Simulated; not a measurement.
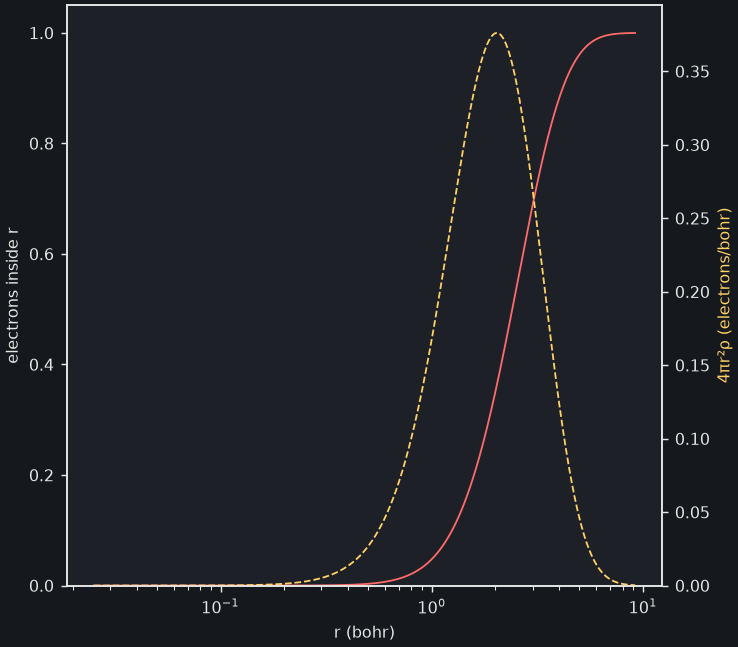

The number of electrons inside radius r (solid) and the radial density 4πr²ρ (dashed). The count levels off at 1 electrons. Half of them lie within 2.40 bohr, 90 % within 4.17 bohr and 99 % within 6.12 bohr. The radial density has a single maximum, so no shell boundary shows.

**Run report: He⁺, atomic calculation**

- system: the He⁺ ion in the configuration 2p1.
- method: non-relativistic Kohn-Sham, BLYP, spin-unpolarised, spherical densities, point nucleus (the in-house radial solver)

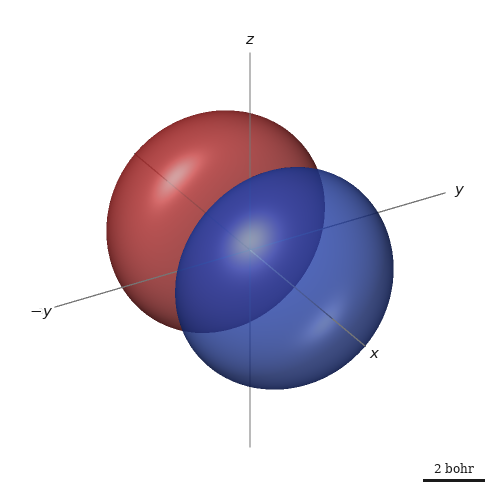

The 2p(x) orbital. The radial function comes from the spherical calculation and is multiplied by a real spherical harmonic; the overall sign is chosen so that the largest lobe of P(r) is positive. The surface of constant |ψ| that holds about 95 % of the electron is drawn, blue where ψ is positive and red where it is negative. It has the nodal plane yz and no radial node. The maximum of P² lies at 2.03 bohr, ⟨r⟩ = 2.59 bohr, 90 % of the charge lies within 4.17 bohr, and the eigenvalue is −9.39 eV, with 1 electron in the shell.

These pictures come from the run below.

**Input**
```
Z 2
configuration 2p1
relativity non-relativistic
functional b88,lyp
spin unpolarised
nucleus point
```

Energies in input and log are in hartree, lengths in bohr.

**Log**
```
2p      1   1.0000          -0.34501205
Etot -0.4796004023146363
Ekin 0.47116179091481025
Encl -0.9706064620260807
Eh 0.17578081918261929
Exc -0.15593655038598514
err 1.7297175060479648e-10
it 13
```

**Orbitals**

```
orbital  occupation  energy (eV)  ⟨r⟩ (bohr)  outer maximum (bohr)
     2p           1       −9.388       2.588                  2.03
```

**Slater integrals of the outer shells (hartree)**

```tsv
integral	value
F0(2p,2p)	0.3516
F2(2p,2p)	0.1693
```

**Key numbers**

- outcome: converged
- total energy: −0.479600 hartree
- kinetic energy: 0.471162 hartree
- electron–nucleus energy: −0.970606 hartree
- Hartree energy: 0.175781 hartree
- exchange–correlation energy: −0.155937 hartree
- radius at density 0.001 e/bohr³: 3.66 bohr
- SCF iterations: 13
- hardware: 1 CPU thread, shared host

The run behind this took 0.02 s of wall time on one thread (processor not recorded).
